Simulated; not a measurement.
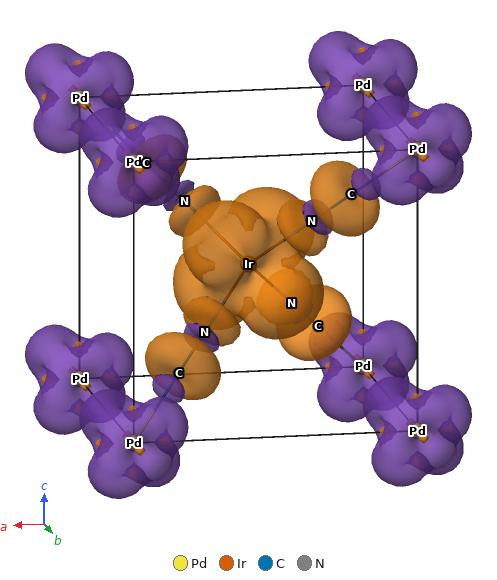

*IrPdC4N4. Isosurfaces of the magnetisation density (up minus down) at +0.01 (orange) and −0.01 e/Å³ (purple), seen at an oblique angle. Sticks mark near contacts.*

Space group P-43m; a structure generated by program, which may or may not match a known phase; spin-polarised.

These are results of an electronic-structure code, DFT PBE, scalar-relativistic, plane waves, PAW, not measurements.

The density is the valence pseudo-density of a PAW calculation; it isn't the true density close to the nuclei.

```xyz
10
Lattice="5.9350 0.0000 0.0000 0.0000 5.9350 0.0000 0.0000 0.0000 5.9350" Properties=species:S:1:pos:R:3 pbc="T T T"
Pd    0.0000    0.0000    0.0000
Ir    2.9675    2.9675    2.9675
C     1.1596    1.1596    1.1596
C     1.1596    4.7753    4.7753
C     4.7753    1.1596    4.7753
C     4.7753    4.7753    1.1596
N     1.8469    1.8469    1.8469
N     1.8469    4.0881    4.0881
N     4.0881    1.8469    4.0881
N     4.0881    4.0881    1.8469
```

> Where is the spin, and how is it ordered?

The largest spin moments sit on Ir: +0.5 μB in one cell of 10 atoms, with smaller moments on other sites: Pd (up to −0.14 μB): parallel moments on the main sites in this solution. The cell of the calculation (10 atoms) carries 1.0 μB of net spin moment.

The PBE cell relaxation behind this (10 atoms in its input) needed 68 s of wall time on one thread of Intel Xeon 6975P-C (Granite Rapids), with a peak memory of 0.67 GiB. Launch command: `dft run input.yaml --threads 1 --pin off --max-ram 2560MiB --backend cpu --events-out ev --progress --plain --runs-dir out`. The host was shared, so the time is rough. The program was a development build.
